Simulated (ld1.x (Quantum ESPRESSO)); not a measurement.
**W: pseudopotential generation**

Tungsten (W, Z = 74), core [Kr] 4d10 4f14, reference valence 5s2 5p6 5d4 6s1.75 6p0.25, valence charge 14. Computed at this level: ultrasoft potential, PBE, scalar-relativistic, made with ld1.x (Quantum ESPRESSO) 7.5.

### The input
```
 &input
   title='W', zed=74., rel=1, dft='PBE', iswitch=3,
   config='[Xe] 4f14 5d4 6s1.75 6p0.25',
   nld=3, rlderiv=2.70, eminld=-8.0, emaxld=5.0, deld=0.04
 /
 &inputp
   pseudotype=3, tm=.true., lloc=-1, rcloc=1.90,
   nlcc=.true., new_core_ps=.true.,
   which_augfun='PSQ', rmatch_augfun=1.65,
   file_pseudopw='W.UPF', file_wfcaegen='ae.wfc', file_wfcncgen='nc.wfc', file_beta='beta', file_chi='chi', file_wfcusgen='us.wfc'
 /
6
5S  1  0   2.00   0.00  1.45  1.85  0.0
6S  2  0   1.75   0.00  1.45  1.85  0.0
5P  2  1   6.00   0.00  1.70  2.30  0.0
6P  3  1   0.25   0.00  1.70  2.30  0.0
5D  3  2   4.00   0.00  1.90  2.50  0.0
5D  3  2   0.00   2.15  1.90  2.50  0.0
 &test
   configts(1)='5s2 5p6 5d4 6s1.75 6p0.25'
 /
```

### Input of the test run
```
 &input
   title='W', zed=74., rel=1, dft='PBE', iswitch=2,
   config='[Xe] 4f14 5d4 6s1.75 6p0.25'
 /
 &test
   file_pseudo='W.UPF', nconf=8,
   configts(1)='5s2 5p6 5d4 6s1.75 6p0.25',
   configts(2)='5s2 5p6 5d4 6s2 6p0',
   configts(3)='5s2 5p6 5d4 6s1 6p0',
   configts(4)='5s2 5p6 5d4 6s0 6p0',
   configts(5)='5s2 5p6 5d3 6s2 6p1',
   configts(6)='5s2 5p6 5d4 6s1 6p1',
   configts(7)='5s2 5p6 5d2 6s0 6p0',
   configts(8)='5s1 5p6 5d4 6s2 6p0'
 /
```

Hardware: 1 CPU thread, shared host.

Launched with:
```bash
ld1.x < W.in > W.out
```

### Log
```
     Program LD1 v.7.5
     --------------------------- All-electron run ----------------------------

     W
     scalar relativistic calculation

     atomic number is 74.00
     dft =PBE   lsd =0 sic =0 latt =0  beta=0.20 tr2=1.0E-14
     Exchange-correlation= PBE
                           (   1   4   3   4   0   0   0)
     mesh =1273 r(mesh) =  99.08072 a.u. xmin = -7.00 dx = 0.01250
     1 Ry =  13.60569312 eV, c = 137.03599908

     n l     nl                  e(Ry)          e(Ha)          e(eV)
     1 0     1S 1( 2.00)     -5108.0637     -2554.0319    -69498.7478
     2 0     2S 1( 2.00)      -881.6558      -440.8279    -11995.5380
     2 1     2P 1( 6.00)      -770.9682      -385.4841    -10489.5572
     3 0     3S 1( 2.00)      -203.0753      -101.5377     -2762.9806
     3 1     3P 1( 6.00)      -170.3024       -85.1512     -2317.0825
     4 0     4S 1( 2.00)       -41.9190       -20.9595      -570.3364
     4 1     4P 1( 6.00)       -31.1711       -15.5855      -424.1043
     3 2     3D 1(10.00)      -132.6356       -66.3178     -1804.5997
     5 0     5S 1( 2.00)        -5.8427        -2.9214       -79.4945
     5 1     5P 1( 6.00)        -3.2064        -1.6032       -43.6253
     4 2     4D 1(10.00)       -17.5552        -8.7776      -238.8503
     4 3     4F 1(14.00)        -2.4715        -1.2358       -33.6269
     5 2     5D 1( 4.00)        -0.3570        -0.1785        -4.8570
     6 0     6S 1( 1.75)        -0.4407        -0.2204        -5.9962
     6 1     6P 1( 0.25)        -0.1158        -0.0579        -1.5762

     final scf error:  3.5E-15 reached in  29 iterations

     Etot =  -32284.955642 Ry,  -16142.477821 Ha, -439259.198958 eV

     Ekin =   35580.495126 Ry,   17790.247563 Ha,  484097.297853 eV
     Encl =  -79830.324027 Ry,  -39915.162013 Ha,-1086146.890619 eV
     Eh   =   12610.215748 Ry,    6305.107874 Ha,  171570.725686 eV
     Exc  =    -645.342490 Ry,    -322.671245 Ha,   -8780.331878 eV

     normalization and overlap integrals

     s(1S/1S) =  1.000000  <r> =   0.0183  <r2> =    0.0005  r(max) =   0.0115
     s(2S/2S) =  1.000000  <r> =   0.0776  <r2> =    0.0071  r(max) =   0.0653
     s(2P/2P) =  1.000000  <r> =   0.0694  <r2> =    0.0059  r(max) =   0.0541
     s(3S/3S) =  1.000000  <r> =   0.2010  <r2> =    0.0462  r(max) =   0.1842
     s(3P/3P) =  1.000000  <r> =   0.2013  <r2> =    0.0470  r(max) =   0.1842
     s(4S/4S) =  1.000000  <r> =   0.4495  <r2> =    0.2281  r(max) =   0.4204
     s(4P/4P) =  1.000000  <r> =   0.4780  <r2> =    0.2599  r(max) =   0.4419
     s(3D/3D) =  1.000000  <r> =   0.1824  <r2> =    0.0390  r(max) =   0.1490
     s(5S/5S) =  1.000000  <r> =   1.0670  <r2> =    1.2795  r(max) =   0.9593
     s(5P/5P) =  1.000000  <r> =   1.2492  <r2> =    1.7710  r(max) =   1.0870
     s(4D/4D) =  1.000000  <r> =   0.5113  <r2> =    0.3030  r(max) =   0.4531
     s(4F/4F) =  1.000000  <r> =   0.6078  <r2> =    0.4644  r(max) =   0.4310
     s(5D/5D) =  1.000000  <r> =   2.0594  <r2> =    5.1916  r(max) =   1.4858
     s(6S/6S) =  1.000000  <r> =   3.1573  <r2> =   11.3919  r(max) =   2.6404
     s(6P/6P) =  1.000000  <r> =   4.8118  <r2> =   27.3021  r(max) =   3.7004

     ------------------------ End of All-electron run ------------------------

     --------------------- Generating US pseudopotential ---------------------

      Generating local potential from pseudized AE potential:
      Matching radius rcloc =   1.9000

      Local pseudo, rcloc= 1.908 Estimated cut-off energy=     6.90 Ry

      Computing core charge for nlcc:

       r > 0.85 : true rho core
      Core charge pseudized with two Bessel functions
      Integrated core pseudo-charge :  28.97
      Wfc-us  5S rcutus= 1.861  Estimated cut-off energy=    16.34 Ry
      Wfc-us  6S rcutus= 1.861  Estimated cut-off energy=    33.18 Ry
      Wfc-us  5P rcutus= 2.273  Estimated cut-off energy=    16.99 Ry
      Wfc-us  6P rcutus= 2.273  Estimated cut-off energy=    31.81 Ry
      Wfc-us  5D rcutus= 2.512  Estimated cut-off energy=    18.42 Ry
      Wfc-us  5D rcutus= 2.512  Estimated cut-off energy=    15.70 Ry

     Q pseudized with Bessel functions
     Expected ecutrho=     146.4633 due to l1=  2   l2=  2

     ------------------- End of pseudopotential generation -------------------

     --------------------------- All-electron run ----------------------------

     W
     scalar relativistic calculation

     atomic number is 74.00
     dft =PBE   lsd =0 sic =0 latt =0  beta=0.20 tr2=1.0E-14
     Exchange-correlation= PBE
                           (   1   4   3   4   0   0   0)
     mesh =1273 r(mesh) =  99.08072 a.u. xmin = -7.00 dx = 0.01250
     1 Ry =  13.60569312 eV, c = 137.03599908

     n l     nl                  e(Ry)          e(Ha)          e(eV)
     1 0     1S 1( 2.00)     -5108.0637     -2554.0319    -69498.7478
     2 0     2S 1( 2.00)      -881.6558      -440.8279    -11995.5380
     2 1     2P 1( 6.00)      -770.9682      -385.4841    -10489.5572
     3 0     3S 1( 2.00)      -203.0753      -101.5377     -2762.9806
     3 1     3P 1( 6.00)      -170.3024       -85.1512     -2317.0825
     4 0     4S 1( 2.00)       -41.9190       -20.9595      -570.3364
     4 1     4P 1( 6.00)       -31.1711       -15.5855      -424.1043
     3 2     3D 1(10.00)      -132.6356       -66.3178     -1804.5997
     5 0     5S 1( 2.00)        -5.8427        -2.9214       -79.4945
     5 1     5P 1( 6.00)        -3.2064        -1.6032       -43.6253
     4 2     4D 1(10.00)       -17.5552        -8.7776      -238.8503
     4 3     4F 1(14.00)        -2.4715        -1.2358       -33.6269
     5 2     5D 1( 4.00)        -0.3570        -0.1785        -4.8570
     6 0     6S 1( 1.75)        -0.4407        -0.2204        -5.9962
     6 1     6P 1( 0.25)        -0.1158        -0.0579        -1.5762

     final scf error:  3.5E-15 reached in  29 iterations

     Etot =  -32284.955642 Ry,  -16142.477821 Ha, -439259.198958 eV

     Ekin =   35580.495126 Ry,   17790.247563 Ha,  484097.297853 eV
     Encl =  -79830.324027 Ry,  -39915.162013 Ha,-1086146.890619 eV
     Eh   =   12610.215748 Ry,    6305.107874 Ha,  171570.725686 eV
     Exc  =    -645.342490 Ry,    -322.671245 Ha,   -8780.331878 eV

     normalization and overlap integrals

     s(1S/1S) =  1.000000  <r> =   0.0183  <r2> =    0.0005  r(max) =   0.0115
     s(2S/2S) =  1.000000  <r> =   0.0776  <r2> =    0.0071  r(max) =   0.0653
     s(2P/2P) =  1.000000  <r> =   0.0694  <r2> =    0.0059  r(max) =   0.0541
     s(3S/3S) =  1.000000  <r> =   0.2010  <r2> =    0.0462  r(max) =   0.1842
     s(3P/3P) =  1.000000  <r> =   0.2013  <r2> =    0.0470  r(max) =   0.1842
     s(4S/4S) =  1.000000  <r> =   0.4495  <r2> =    0.2281  r(max) =   0.4204
     s(4P/4P) =  1.000000  <r> =   0.4780  <r2> =    0.2599  r(max) =   0.4419
     s(3D/3D) =  1.000000  <r> =   0.1824  <r2> =    0.0390  r(max) =   0.1490
     s(5S/5S) =  1.000000  <r> =   1.0670  <r2> =    1.2795  r(max) =   0.9593
     s(5P/5P) =  1.000000  <r> =   1.2492  <r2> =    1.7710  r(max) =   1.0870
     s(4D/4D) =  1.000000  <r> =   0.5113  <r2> =    0.3030  r(max) =   0.4531
     s(4F/4F) =  1.000000  <r> =   0.6078  <r2> =    0.4644  r(max) =   0.4310
     s(5D/5D) =  1.000000  <r> =   2.0594  <r2> =    5.1916  r(max) =   1.4858
     s(6S/6S) =  1.000000  <r> =   3.1573  <r2> =   11.3919  r(max) =   2.6404
     s(6P/6P) =  1.000000  <r> =   4.8118  <r2> =   27.3021  r(max) =   3.7004

     ------------------------ End of All-electron run ------------------------

     Computing logarithmic derivative in   2.69044
     Computing logarithmic derivative in   2.69044
     Computing the partial wave expansion
     R is outside the sphere for l=    0 j= 0.00
     R is outside the sphere for l=    0 j= 0.00
     R is outside the sphere for l=    1 j= 0.00
     R is outside the sphere for l=    1 j= 0.00
     R is outside the sphere for l=    2 j= 0.00
     R is outside the sphere for l=    2 j= 0.00

     ---------------------- Testing the pseudopotential ----------------------

     W
     scalar relativistic calculation

     atomic number is 74.00   valence charge is 14.00
     dft =PBE   lsd =0 sic =0 latt =0  beta=0.20 tr2=1.0E-14
     mesh =1273 r(mesh) =  99.08072 xmin = -7.00 dx = 0.01250

     n l     nl             e AE (Ry)        e PS (Ry)    De AE-PS (Ry)
     1 0     5S   1( 2.00)       -5.84274       -5.84260       -0.00014
     2 1     5P   1( 6.00)       -3.20640       -3.20632       -0.00008
     3 2     5D   1( 4.00)       -0.35699       -0.35696       -0.00002
     2 0     6S   1( 1.75)       -0.44071       -0.44069       -0.00003
     3 1     6P   1( 0.25)       -0.11585       -0.11588        0.00003

     eps = 7.1E-15  iter = 10

     Etot =  -32284.955642 Ry,  -16142.477821 Ha, -439259.198958 eV
     Etotps =  -245.593150 Ry,    -122.796575 Ha,   -3341.465027 eV

     Ekin =      30.670244 Ry,      15.335122 Ha,     417.289925 eV
     Encl =    -261.533479 Ry,    -130.766740 Ha,   -3558.344261 eV
     Ehrt =     106.938181 Ry,      53.469090 Ha,    1454.968068 eV
     Ecxc =    -129.012975 Ry,     -64.506488 Ha,   -1755.310948 eV
     (Ecc =    -108.478519 Ry,     -54.239260 Ha,   -1475.925443 eV)
     Epseu=       7.344880 Ry,       3.672440 Ha,      99.932190 eV

     ---------------------- End of pseudopotential test ----------------------
```

### Output of the test run (extracts)
```
     ---------------------- Testing the pseudopotential ----------------------

     W
     scalar relativistic calculation

     atomic number is 74.00   valence charge is 14.00
     dft =PBE   lsd =0 sic =0 latt =0  beta=0.20 tr2=1.0E-14
     mesh =1273 r(mesh) =  99.08072 xmin = -7.00 dx = 0.01250

     n l     nl             e AE (Ry)        e PS (Ry)    De AE-PS (Ry)
     1 0     5S   1( 2.00)       -5.84274       -5.84260       -0.00014
     2 1     5P   1( 6.00)       -3.20640       -3.20632       -0.00008
     3 2     5D   1( 4.00)       -0.35699       -0.35696       -0.00002
     2 0     6S   1( 1.75)       -0.44071       -0.44069       -0.00003
     3 1     6P   1( 0.25)       -0.11585       -0.11588        0.00003

     eps = 7.1E-15  iter = 10

     Etot =  -32284.955642 Ry,  -16142.477821 Ha, -439259.198959 eV
     Etotps =  -245.593150 Ry,    -122.796575 Ha,   -3341.465027 eV

     Ekin =      30.670244 Ry,      15.335122 Ha,     417.289925 eV
     Encl =    -261.533479 Ry,    -130.766740 Ha,   -3558.344261 eV
     Ehrt =     106.938181 Ry,      53.469090 Ha,    1454.968068 eV
     Ecxc =    -129.012975 Ry,     -64.506488 Ha,   -1755.310948 eV
     (Ecc =    -108.478519 Ry,     -54.239260 Ha,   -1475.925443 eV)
     Epseu=       7.344880 Ry,       3.672440 Ha,      99.932189 eV

     ---------------------- End of pseudopotential test ----------------------

     ---------------------- Testing the pseudopotential ----------------------

     W
     scalar relativistic calculation

     atomic number is 74.00   valence charge is 14.00
     dft =PBE   lsd =0 sic =0 latt =0  beta=0.20 tr2=1.0E-14
     mesh =1273 r(mesh) =  99.08072 xmin = -7.00 dx = 0.01250

     n l     nl             e AE (Ry)        e PS (Ry)    De AE-PS (Ry)
     1 0     5S   1( 2.00)       -5.81173       -5.78997       -0.02176  !
     2 1     5P   1( 6.00)       -3.17526       -3.16747       -0.00779  !
     3 2     5D   1( 4.00)       -0.32927       -0.33191        0.00263
     2 0     6S   1( 2.00)       -0.41988       -0.41705       -0.00283
     3 1     6P   1( 0.00)       -0.10005       -0.11771        0.01766  !

     eps = 9.0E-15  iter = 24

     Etot =  -32285.036163 Ry,  -16142.518081 Ha, -439260.294495 eV
     Etotps =  -245.671636 Ry,    -122.835818 Ha,   -3342.532890 eV
     dEtot_ae =      -0.080520 Ry
     dEtot_ps =      -0.078486 Ry,   Delta E=      -0.002034 Ry

     Ekin =      30.504827 Ry,      15.252414 Ha,     415.039319 eV
     Encl =    -262.106732 Ry,    -131.053366 Ha,   -3566.143762 eV
     Ehrt =     107.411159 Ry,      53.705580 Ha,    1461.403272 eV
     Ecxc =    -129.194916 Ry,     -64.597458 Ha,   -1757.786380 eV
     (Ecc =    -108.478519 Ry,     -54.239260 Ha,   -1475.925443 eV)
     Epseu=       7.714025 Ry,       3.857013 Ha,     104.954662 eV

     ---------------------- End of pseudopotential test ----------------------

     ---------------------- Testing the pseudopotential ----------------------

     W
     scalar relativistic calculation

     atomic number is 74.00   valence charge is 14.00
     dft =PBE   lsd =0 sic =0 latt =0  beta=0.20 tr2=1.0E-14
     mesh =1273 r(mesh) =  99.08072 xmin = -7.00 dx = 0.01250

     n l     nl             e AE (Ry)        e PS (Ry)    De AE-PS (Ry)
     1 0     5S   1( 2.00)       -6.36222       -6.35697       -0.00525  !
     2 1     5P   1( 6.00)       -3.72754       -3.72418       -0.00336
     3 2     5D   1( 4.00)       -0.86192       -0.86131       -0.00062
     2 0     6S   1( 1.00)       -0.89530       -0.89512       -0.00018
     3 1     6P   1( 0.00)       -0.50053       -0.50231        0.00178

     eps = 3.6E-15  iter = 12

     Etot =  -32284.383265 Ry,  -16142.191633 Ha, -439251.411371 eV
     Etotps =  -245.020478 Ry,    -122.510239 Ha,   -3333.673434 eV
     dEtot_ae =       0.572377 Ry
     dEtot_ps =       0.572672 Ry,   Delta E=      -0.000294 Ry

     Ekin =      29.049654 Ry,      14.524827 Ha,     395.240682 eV
     Encl =    -254.365453 Ry,    -127.182726 Ha,   -3460.818289 eV
     Ehrt =     100.012048 Ry,      50.006024 Ha,    1360.733234 eV
     Ecxc =    -128.694924 Ry,     -64.347462 Ha,   -1750.983645 eV
     (Ecc =    -108.478519 Ry,     -54.239260 Ha,   -1475.925443 eV)
     Epseu=       8.978196 Ry,       4.489098 Ha,     122.154584 eV

     ---------------------- End of pseudopotential test ----------------------
```

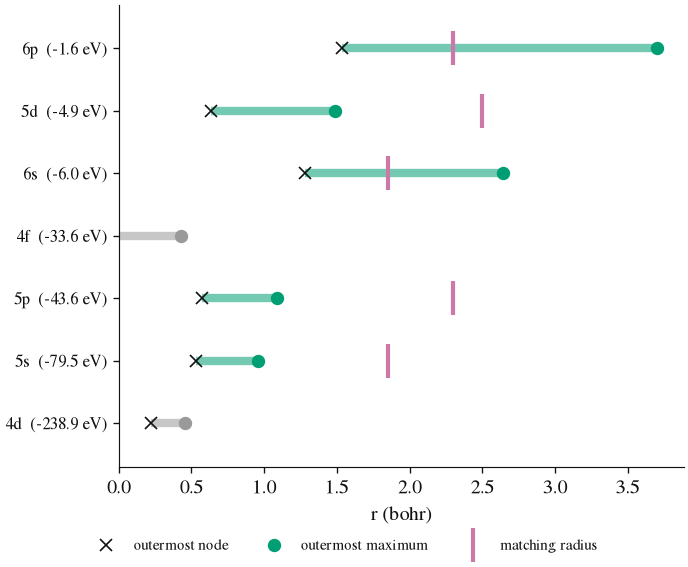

Fig. 1: Outer shells of the all-electron reference atom: each bar runs from the outermost node (or the nucleus) to the outermost maximum of u(r); the tick is the radius chosen for the pseudo-wave. Shells without a tick have no pseudo-wave of their own. Levels, nodes and maxima are from ld1.x, scalar-relativistic.

- Radii against the shells: 5s: 1.85 bohr, outside the maximum; 5p: 2.30 bohr, outside the maximum; 6s: 1.85 bohr, between node and maximum; 5d: 2.50 bohr, outside the maximum; 6p: 2.30 bohr, between node and maximum. The p channel couldn't be tested for ghost states or cutoffs, since the overlap operator isn't positive definite there.

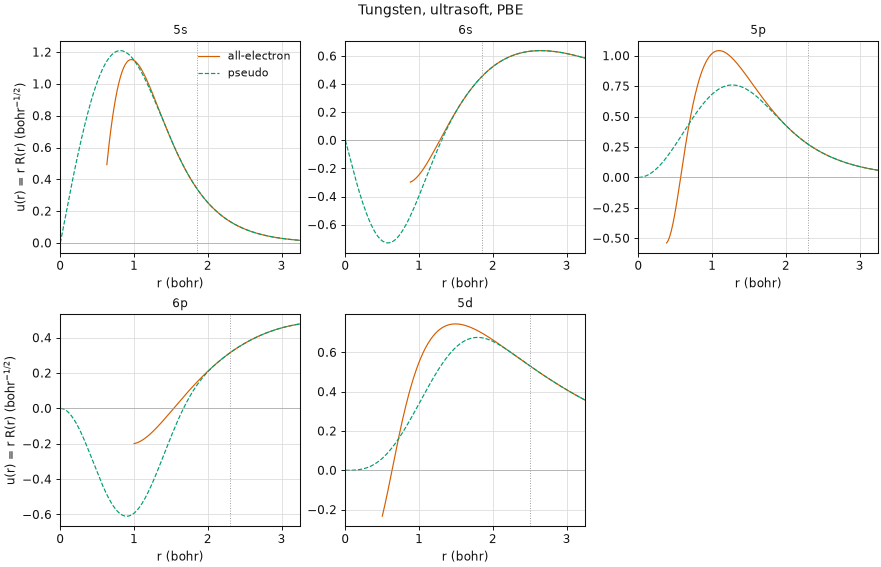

Fig. 2: Partial waves u(r) = r R(r), all-electron (solid) and pseudo (dashed). Dotted lines mark the matching radii. The innermost oscillations of some all-electron curves aren't drawn. Pseudo-waves: 5s has no node; 6s has a node at about 1.3 bohr; 5p has no node; 6p has a node at about 1.7 bohr; 5d has no node. A node in 6s and 6p is allowed, since a lower shell of the same l is also in the valence.

### Key numbers

- outcome: generated, but the overlap operator is not positive, so unusable
- configuration tests: test run stopped at test 3 of 7 (negative rho)
- lowest eigenvalue of the overlap operator S in a Bessel basis (separate test): -0.96 (p channel); it is negative, so in a basis up to 400 Ry S is not positive definite
- density cutoff estimated by the generator: 146 Ry
- largest excitation error among the tests solved: -28 meV (all-electron minus pseudo) for 5s2 5p6 5d4 6s2 6p0
- range over which the phases arctan(r u′/u) at the test radius agree within 0.05 rad (a looser test near the poles than one of phase shifts): s: over the whole range computed; d: over the whole range computed; p: not judged
- wall time: 1.3 s

### Remarks

The p channel couldn't be tested for ghost states or cutoffs, since the overlap operator isn't positive definite there.
